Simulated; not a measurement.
# Calculations on WHBrCl4F2

**1. Relaxation**

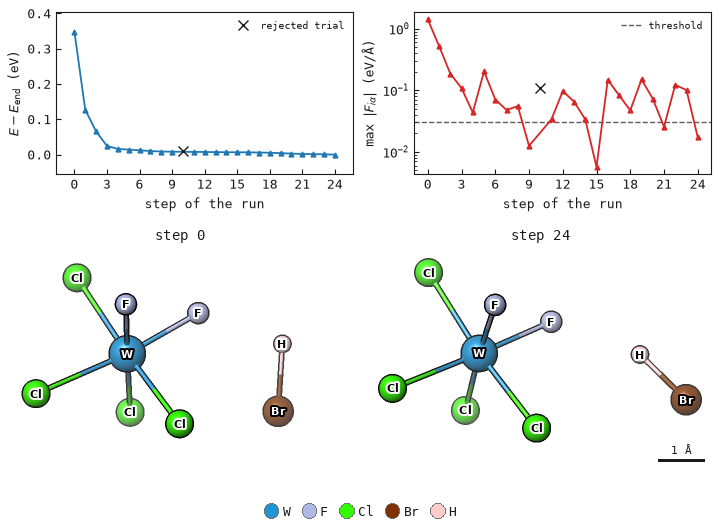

First and last geometry of a relaxation of WHBrCl4F2, with the history of the run. The picture is a ball-and-stick view, seen at a tilt.

The run was meant to prepare an end point of a later path (reaction) calculation, from a guessed geometry; whether the relaxed structure still is that end point isn't judged here.

Method: RKS PBE/def2-SVP.

The input:
```yaml
crystal:
  periodic: [false, false, false]
  atoms:
    - { symbol: W, position_ang: [-0.068433, -0.018798, -0.238044] }
    - { symbol: F, position_ang: [0.091362, 0.111372, 1.619275] }
    - { symbol: Cl, position_ang: [2.219356, -0.109857, -0.486106] }
    - { symbol: Cl, position_ang: [-0.117788, 2.253778, -0.527946] }
    - { symbol: Cl, position_ang: [-2.368308, -0.065558, 0.104428] }
    - { symbol: F, position_ang: [-0.042182, -1.882704, 0.041623] }
    - { symbol: Cl, position_ang: [-0.392856, -0.420099, -2.487922] }
    - { symbol: Br, position_ang: [2.143408, 2.175984, 1.937421] }
    - { symbol: H, position_ang: [1.282542, 1.357582, 2.85737] }
basis:
  gaussian: { orbitals: def2-SVP }
hamiltonian:
  xc: pbe
relax:
  f_tol: 0.03
  max_steps: 50
```

Launched with:
```bash
dft run input.yaml --threads 4 --pin off --max-ram 5120MiB --backend cpu --events-out ev --progress --plain --runs-dir out
```

**What do the curves and the structures tell?**

It converged. The energy falls by 0.348 eV in 23 accepted moves (24 points after the start). Largest force component: 1.4 eV/Å at the start, 0.017 eV/Å at the end. The line search rejected the trial step at point 10 of the run, counted from 0. The forces were under the threshold at step 9 (counted from 0), but the run went on from there. The atom that moves furthest after the best rigid fit is Br8 (1.16 Å). Largest moves by element: Br 1.16 Å, Cl 0.56 Å, F 0.45 Å, H 0.31 Å, W 0.19 Å. Among the contacts that change: Cl4–Br8 3.346 → 5.022 Å, Cl3–Br8 3.332 → 3.828 Å, Br8–H9 1.502 → 1.438 Å, W1–F2 1.869 → 1.900 Å. Bond angles that change, for instance: F2–W1–Cl7 173.2° → 177.2°, F2–W1–Cl4 93.4° → 89.5°, F2–W1–Cl3 91.4° → 88.1°.

**2. Relaxation**

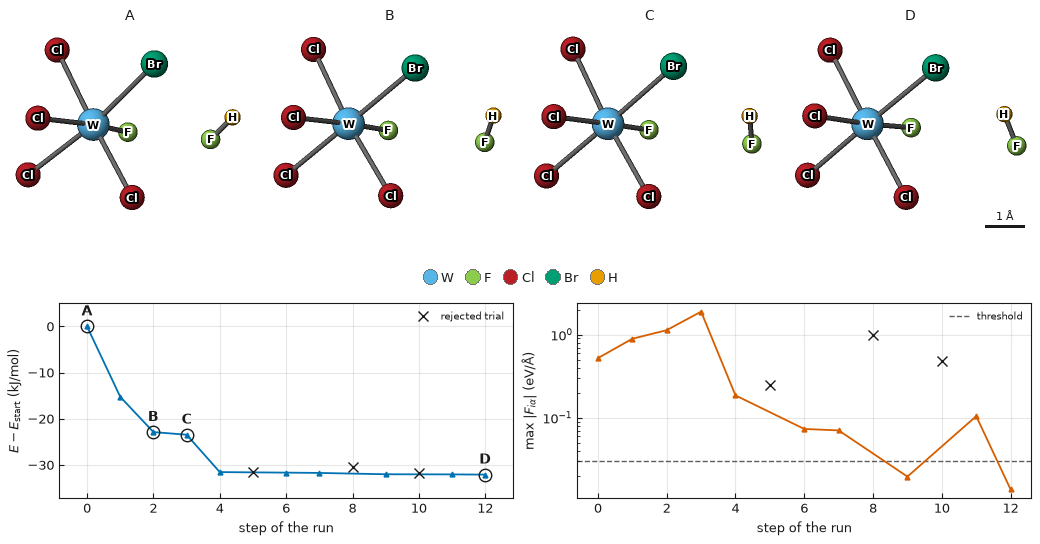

Frames of a relaxation of WHBrCl4F2, marked on the history of the run. Style: ball-and-stick. Shown at a tilt.

The run was meant to prepare an end point of a later path (reaction) calculation, from a guessed geometry; whether the relaxed structure still is that end point isn't judged here.

The calculation used an electronic-structure code, RKS PBE/def2-SVP. (no spin polarisation; force threshold 0.03 eV/Å; at most 50 steps)

Describe the path.

Answer. The atom that moves furthest after the best rigid fit is an F atom (0.70 Å). By element the largest moves are F 0.70 Å, H 0.26 Å, Cl 0.19 Å, Br 0.19 Å, W 0.16 Å. Near-neighbour distances that change, for instance: F–W 3.075 → 3.914 Å, Br–W 2.552 → 2.512 Å, Cl–W 2.334 → 2.315 Å, Cl–W 2.323 → 2.304 Å. Among the angles between lasting bonds that change: F–W–Br 101.9° → 87.5°, Cl–W–F 170.4° → 177.8°, Cl–W–Cl 85.9° → 92.6°. The energy falls by 32.1 kJ/mol in 9 accepted moves (12 points after the start). Largest force component: 0.52 eV/Å at the start, 0.014 eV/Å at the end. The line search rejected the trial steps at points 5, 8, 10 of the run, counted from 0. The forces were under the threshold at step 9 (counted from 0), but the run went on from there. From step 0 to 2: an F atom moves most (0.39 Å), energy −22.9 kJ/mol. From step 2 to 3: an F atom moves most (0.19 Å), energy −0.57 kJ/mol. From step 3 to 12: the H atom moves most (0.23 Å), energy −8.64 kJ/mol.

Limits of the set-up: the start holds two separate molecules, 2.4 Å apart at their closest, whose relative position is a soft coordinate and is computed without a dispersion correction.

**3. Path**

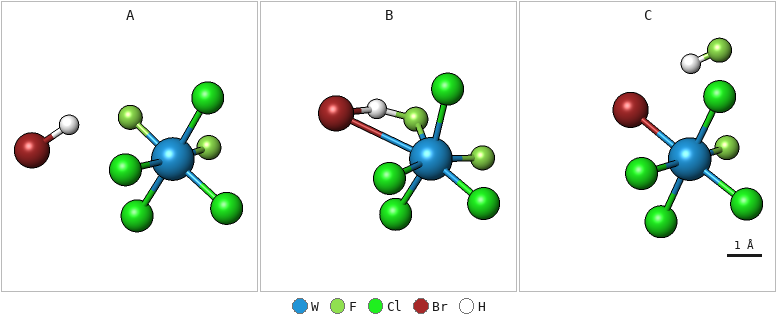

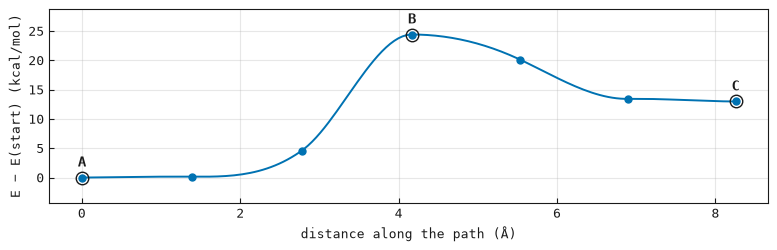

A nudged-elastic-band calculation for WHBrCl4F2. Images are numbered from 0 (start) to 6 (end). Frames A to C are images 0, 3, 6. A ball-and-stick model, seen from a free direction.

These are results of RKS PBE/def2-SVP, not measurements. Run with 5 movable images; climbing image; force threshold 0.05 eV/Å; iteration limit 60; starting path through a guess of the saddle point.

> Read off the barrier and say what moves.

Forward barrier 24.4 kcal/mol, backward barrier 11.4 kcal/mol, with image 3 at the top; the reaction energy is +13.0 kcal/mol. Breaking: Br–H (1.44 → 2.47 Å), F–W (1.90 → 3.91 Å). Forming: F–H (2.11 → 0.94 Å), Br–W (4.78 → 2.51 Å). The band converged in 26 iterations. The largest component of the band force went from 7.1 to 0.032 eV/Å. The climbing image converged on the top of the path. Its vibrational analysis gives one imaginary mode (253i cm⁻¹), as a transition state must have.

Cost: 6.7 min on 4 threads of Intel(R) Xeon(R) Platinum 8259CL CPU @ 2.50GHz (Skylake/Cascade Lake), on a shared host, peak memory 0.37 GiB.
